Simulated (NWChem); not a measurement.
# One shape, several levels: C3H4F2 (SMILES C/C(F)=C\F)

We compute a comparison of 3 runs (HF/STO-3G, M06-2X/6-31G*, PBE0/6-31G*) of C3H4F2. 

The calculation is run with NWChem 7.3.0.

1 further run of the same task is left out (set aside as unsound or not needed). Runs told in other sessions of the task aren't counted.

## Step 1: The structure to begin with

C3H4F2 has 9 atoms, charge 0, and is taken as a singlet. SMILES: `C/C(F)=C\F`. The shape is that of a PBE0-D4/def2-TZVP optimisation.

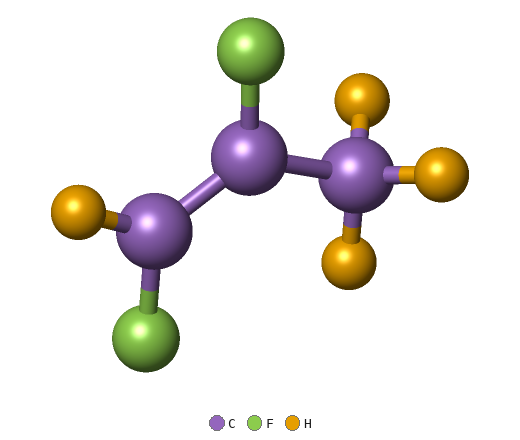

The structure, seen from a chosen angle (carbon purple, fluorine green, hydrogen amber).

## Step 2: Energy and gradient at HF/STO-3G (run 1)

c3h4f2.nw reads:

```
start c3h4f2
title "C3H4F2 hf"
memory 2200 mb

geometry units angstrom noautosym nocenter noautoz
  C     -0.083600    -0.905600    -0.707100
  C      0.463600     0.193800     0.110900
  F      1.803900     0.306600     0.067200
  C     -0.190800     1.061800     0.864700
  F     -1.525900     1.018200     0.962800
  H     -1.168900    -0.934100    -0.623300
  H      0.324300    -1.864700    -0.376800
  H      0.189000    -0.770100    -1.757300
  H      0.276900     1.847900     1.441900
end

basis spherical bse
  * library STO-3G
end

scf
  thresh 1e-08
  maxiter 80
  noprint "final vectors analysis"
end

task scf gradient
```

Launch:

```bash
$ nwchem c3h4f2.nw > c3h4f2.out
```

What it wrote:

```text
[...]
  functions       =    29
[...]
  wavefunction    = RHF
[...]
         Total SCF energy =   -310.571686689509
      One-electron energy =   -775.204367440518
      Two-electron energy =    291.657489378820
 Nuclear repulsion energy =    172.975191372188
        Time for solution =      3.5s
[...]
                         RHF ENERGY GRADIENTS
    atom               coordinates                        gradient
                 x          y          z           x          y          z
   1 C      -0.157981  -1.711336  -1.336225    0.019227   0.029250   0.021402
   2 C       0.876077   0.366229   0.209571   -0.014391  -0.033937  -0.025500
   3 F       3.408877   0.579390   0.126990   -0.023610   0.000538   0.002772
   4 C      -0.360560   2.006511   1.634046    0.000691   0.009434   0.007425
   5 F      -2.883533   1.924119   1.819428    0.025158  -0.001173  -0.003431
   6 H      -2.208901  -1.765193  -1.177866   -0.003336   0.001027   0.001137
   7 H       0.612838  -3.523772  -0.712049    0.002639  -0.003550   0.001866
   8 H       0.357158  -1.455278  -3.320815    0.002075   0.001243  -0.004260
   9 H       0.523265   3.492025   2.724796   -0.008455  -0.002832  -0.001411
[...]
```

Wall time 5.1 s (1 thread of Intel Xeon Platinum 8259CL at 2.50GHz (Skylake/Cascade Lake), shared host); peak memory 0.096 GiB.

## Step 3: Energy and forces at M06-2X/6-31G(d) (spherical functions) (run 2)

calc.nw reads:

```
start calc
title "C3H4F2"
memory total 2200 mb
geometry units angstroms noautosym nocenter noautoz
   C       -0.083600      -0.905600      -0.707100
   C        0.463600       0.193800       0.110900
   F        1.803900       0.306600       0.067200
   C       -0.190800       1.061800       0.864700
   F       -1.525900       1.018200       0.962800
   H       -1.168900      -0.934100      -0.623300
   H        0.324300      -1.864700      -0.376800
   H        0.189000      -0.770100      -1.757300
   H        0.276900       1.847900       1.441900
end
basis spherical bse
   * library 6-31G*
end
dft
   xc m06-2x
   grid xfine
   convergence energy 1e-08
   maxiter 100
   mulliken
end
task dft gradient
```

Launch:

```bash
$ nwchem calc.nw > calc.out
```

What it wrote:

```text
[...]
          Wavefunction type:  closed shell.
          No. of atoms     :     9
          No. of electrons :    40
[...]
          Charge           :     0
          Spin multiplicity:     1
[...]
          AO basis - number of functions:    78
[...]
              XC Information
              --------------
                       M06-2X Method XC Functional
                     Hartree-Fock (Exact) Exchange  0.540
                        M06-2X Exchange Functional  1.000
                      M06-2X Correlation Potential  1.000
[...]
 d= 0,ls=0.0,diis     1   -316.1657327876 -4.89D+02  1.07D-02  6.01D-01     6.4
[...]
 d= 0,ls=0.0,diis     8   -316.2379576214 -2.32D-09  5.17D-06  4.02D-07    59.1
         Total DFT energy =     -316.237957621415
      One electron energy =     -778.144887008488
           Coulomb energy =      327.538933601611
    Exchange-Corr. energy =      -38.607195586727
 Nuclear repulsion energy =      172.975191372188
[...]
      Total Density - Mulliken Population Analysis
     ---------------------------------------------
    Atom       Charge   Shell Charges
 -----------   ------   -------------------------------------------------------
    1 C    6     6.57   2.00  0.66  2.15  0.65  1.09  0.03
    2 C    6     5.62   2.00  0.68  1.96  0.40  0.51  0.07
    3 F    9     9.33   2.00  0.93  3.29  1.04  2.05  0.02
    4 C    6     5.92   2.00  0.67  1.98  0.48  0.73  0.07
    5 F    9     9.32   2.00  0.93  3.29  1.04  2.04  0.02
    6 H    1     0.80   0.52  0.28
    7 H    1     0.80   0.52  0.29
    8 H    1     0.80   0.52  0.29
    9 H    1     0.82   0.53  0.30
[...]
  wavefunction    = closed shell
                         DFT ENERGY GRADIENTS
    atom               coordinates                        gradient
                 x          y          z           x          y          z
   1 C      -0.157981  -1.711336  -1.336225    0.002824   0.003659   0.002695
   2 C       0.876077   0.366229   0.209571   -0.003665  -0.003090  -0.002083
   3 F       3.408877   0.579390   0.126990   -0.002699   0.000120   0.000359
   4 C      -0.360560   2.006511   1.634046    0.000119  -0.001777  -0.001415
   5 F      -2.883533   1.924119   1.819428    0.003643   0.000833   0.000300
   6 H      -2.208901  -1.765193  -1.177866    0.001336  -0.000071  -0.000191
   7 H       0.612838  -3.523772  -0.712049   -0.000387   0.000720  -0.000205
   8 H       0.357158  -1.455278  -3.320815   -0.000268  -0.000063   0.000717
   9 H       0.523265   3.492025   2.724796   -0.000903  -0.000331  -0.000176
[...]
```

It took 81 s on 1 thread of Intel Xeon Platinum 8259CL at 2.50GHz (Skylake/Cascade Lake), shared host; peak memory 0.14 GiB.

## Step 4: Energy and forces at PBE0/6-31G(d) (spherical functions) (run 3)

job.nw reads:

```
start job
title "C3H4F2 PBE0"
memory total 2200 mb
charge 0

geometry units angstrom noautosym nocenter noautoz
  C       -0.083600      -0.905600      -0.707100
  C        0.463600       0.193800       0.110900
  F        1.803900       0.306600       0.067200
  C       -0.190800       1.061800       0.864700
  F       -1.525900       1.018200       0.962800
  H       -1.168900      -0.934100      -0.623300
  H        0.324300      -1.864700      -0.376800
  H        0.189000      -0.770100      -1.757300
  H        0.276900       1.847900       1.441900
end

basis spherical bse
  C library 6-31G*
  F library 6-31G*
  H library 6-31G*
end

dft
  xc pbe0
  mult 1
  grid xfine
  convergence energy 1e-08
  iterations 100
  mulliken
end

task dft gradient
```

Launch:

```bash
$ nwchem job.nw > job.out
```

What it wrote:

```text
[...]
          Wavefunction type:  closed shell.
          No. of atoms     :     9
          No. of electrons :    40
[...]
          Charge           :     0
          Spin multiplicity:     1
[...]
          AO basis - number of functions:    78
[...]
              XC Information
              --------------
                         PBE0 Method XC Functional
                     Hartree-Fock (Exact) Exchange  0.250
          PerdewBurkeErnzerhof Exchange Functional  0.750
            Perdew 1991 LDA Correlation Functional  1.000 local
           PerdewBurkeErnz. Correlation Functional  1.000 non-local
[...]
 d= 0,ls=0.0,diis     1   -315.9573476855 -4.89D+02  1.33D-02  6.94D-01     6.3
[...]
 d= 0,ls=0.0,diis    10   -316.0338604730 -2.16D-09  2.87D-07  9.25D-10    51.5
         Total DFT energy =     -316.033860472979
      One electron energy =     -778.291656868618
           Coulomb energy =      327.687089678302
    Exchange-Corr. energy =      -38.404484654851
 Nuclear repulsion energy =      172.975191372188
[...]
      Total Density - Mulliken Population Analysis
     ---------------------------------------------
    Atom       Charge   Shell Charges
 -----------   ------   -------------------------------------------------------
    1 C    6     6.62   2.00  0.66  2.15  0.68  1.10  0.03
    2 C    6     5.62   2.00  0.68  1.97  0.40  0.49  0.08
    3 F    9     9.32   2.00  0.93  3.30  1.04  2.03  0.02
    4 C    6     5.94   2.00  0.68  1.99  0.48  0.72  0.07
    5 F    9     9.30   2.00  0.93  3.30  1.04  2.02  0.02
    6 H    1     0.79   0.52  0.27
    7 H    1     0.79   0.52  0.28
    8 H    1     0.79   0.52  0.28
    9 H    1     0.82   0.53  0.29
[...]
  wavefunction    = closed shell
                         DFT ENERGY GRADIENTS
    atom               coordinates                        gradient
                 x          y          z           x          y          z
   1 C      -0.157981  -1.711336  -1.336225    0.001149   0.000160   0.000087
   2 C       0.876077   0.366229   0.209571   -0.005025   0.001246   0.001494
   3 F       3.408877   0.579390   0.126990   -0.002668   0.000034   0.000287
   4 C      -0.360560   2.006511   1.634046    0.003287  -0.002857  -0.002587
   5 F      -2.883533   1.924119   1.819428    0.003062  -0.000059  -0.000350
   6 H      -2.208901  -1.765193  -1.177866    0.002088   0.000257  -0.000005
   7 H       0.612838  -3.523772  -0.712049   -0.000578   0.001996  -0.000153
   8 H       0.357158  -1.455278  -3.320815   -0.000342   0.000267   0.001963
   9 H       0.523265   3.492025   2.724796   -0.000973  -0.001045  -0.000736
[...]
```

It took 63 s on 1 thread of Intel Xeon Platinum 8259CL at 2.50GHz (Skylake/Cascade Lake), shared host; peak memory 0.14 GiB.

## Step 5: All runs side by side

```csv
run,level,iteration cap,module,energy (Eh),dipole moment (D),largest force (eV/Å),wall time
1,HF/STO-3G,80,scf,-310.571687,0.46,2.305,5.1 s
2,M06-2X/6-31G* (spherical functions),100,dft,-316.237958,0.61,0.275,81 s
3,PBE0/6-31G* (spherical functions),100,dft,-316.033860,0.61,0.277,63 s
```

## Step 6: Results

```
                       quantity          value
            run 3: total energy  -316.03386 Eh
           run 3: dipole moment         0.61 D
             run 3: HOMO energy       -6.76 eV
             run 3: LUMO energy        1.10 eV
           run 3: HOMO–LUMO gap        7.85 eV
run 3: largest force on an atom     0.277 eV/Å
```

In words: The dipole moment (its size) runs from 0.46 D (HF/STO-3G) to 0.61 D (M06-2X/6-31G*). The two ends differ in method and basis. Totals of different functionals can't be ranked against each other. In run 1 the basis is minimal, so the values are rough. All runs together took 2.5 min, the longest 81 s.
